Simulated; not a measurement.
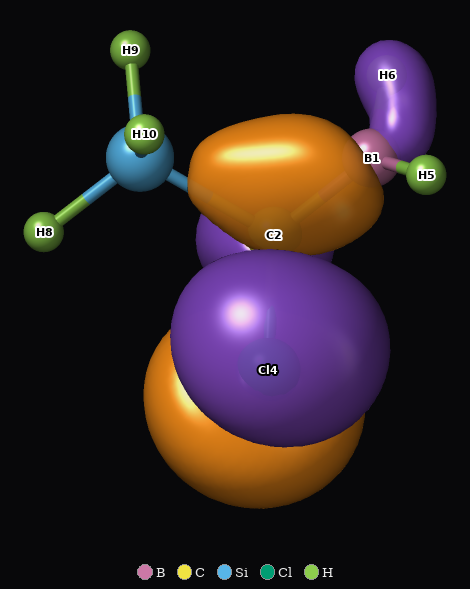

*CH$_{6}$BClSi. The HOMO−1 at ±0.08 Å⁻³ᐟ² (orange and purple are the two phases), seen across its widest extent.*

Geometry: PBE0-D4/def2-TZVP.

All numbers below come from RKS PBE0-D4/def2-TZVPP.

```xyz
10

B    -0.7224    1.2657   -0.4562
C    -0.6399   -0.2592   -0.3840
Si    0.9055   -0.6478    0.6773
Cl   -0.4163   -1.1373   -1.9282
H    -0.3618    1.8710   -1.4185
H    -1.0838    1.8462    0.5269
H    -1.4661   -0.7270    0.1590
H     1.0547   -2.1211    0.7167
H     0.7119   -0.1154    2.0507
H     2.1013   -0.0263    0.0593
```

Describe this orbital and give its energy.

Answer. Its weight (Hirshfeld) is mainly on Cl4 (about 75 %) and C2 (about 10 %); largely a lone pair of Cl4. Its energy is −8.59 eV.

Time and hardware: a run of the PBE0-D4/def2-TZVPP single point behind this (10 atoms in its input) took 7.5 s of wall time on 2 threads of Intel Xeon Platinum 8259CL. The host was shared with other jobs. The program was a development build.
